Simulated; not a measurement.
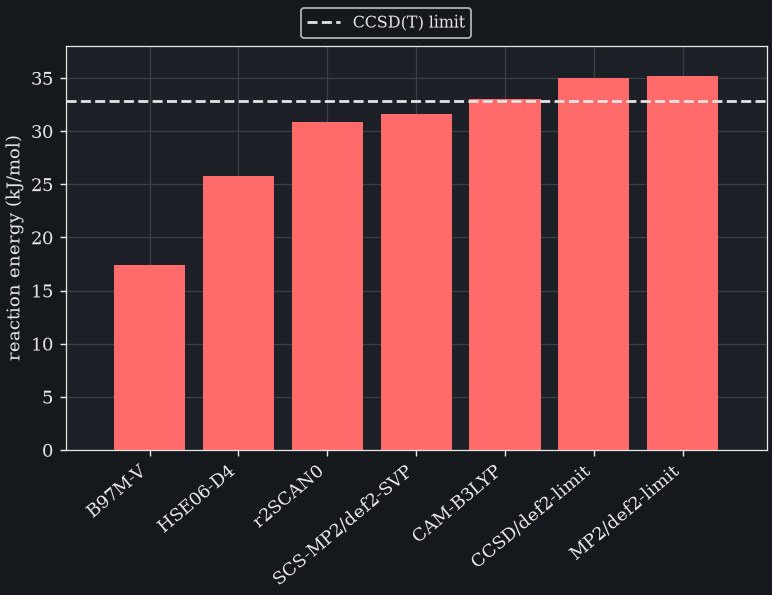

Electronic reaction energy of SnGeH₅F ([F][SnH2][GeH3]) + SiHCl₃ (Cl[SiH](Cl)Cl) → GeSiH₃Cl₃ (Cl[Si](Cl)(Cl)[GeH3]) + SnH₃F ([F][SnH3]) (SMILES in brackets) at several levels (functionals in def2-TZVPP unless a basis is named), isolated molecules at PBE0-D4 triple-zeta geometries, minima by their frequencies, no zero-point or thermal terms. The line is frozen-core CCSD(T) at the basis limit (MP2 extrapolated from triple and quadruple zeta, plus CCSD(T) less MP2 in a smaller set). No dispersion term is added to r2SCAN0 and CAM-B3LYP. The distance of SCS-MP2/def2-SVP to the limit includes basis error. Core potentials past Kr. The limit lies 5.1 kJ/mol from CCSD(T)/def2-TZVPP, so the line itself is uncertain by a part of that.

> What do zero-point energy and temperature add?

Zero-point change −4.1 kJ/mol; at 298.15 K and 1 bar the CCSD(T) limit plus thermal terms gives an enthalpy of reaction of 29.7 and a free energy of 34.4 kJ/mol (harmonic PBE0-D4 modes, ideal gas).

> Give the values.

```
           level  kJ/mol  less CCSD(T) limit
          B97M-V    17.4               −15.4
        HSE06-D4    25.8                −7.0
         r2SCAN0    30.9                −2.0
SCS-MP2/def2-SVP    31.6                −1.3
       CAM-B3LYP    33.0                 0.2
 CCSD/def2-limit    35.0                 2.1
  MP2/def2-limit    35.2                 2.3
   CCSD(T) limit    32.9                 0.0
```

Caveats: no scalar relativity up to krypton; outer-core shells are correlated without core-valence functions, which makes the correlated values less sure; spin-orbit coupling is left out, and with Sn it can shift these values.
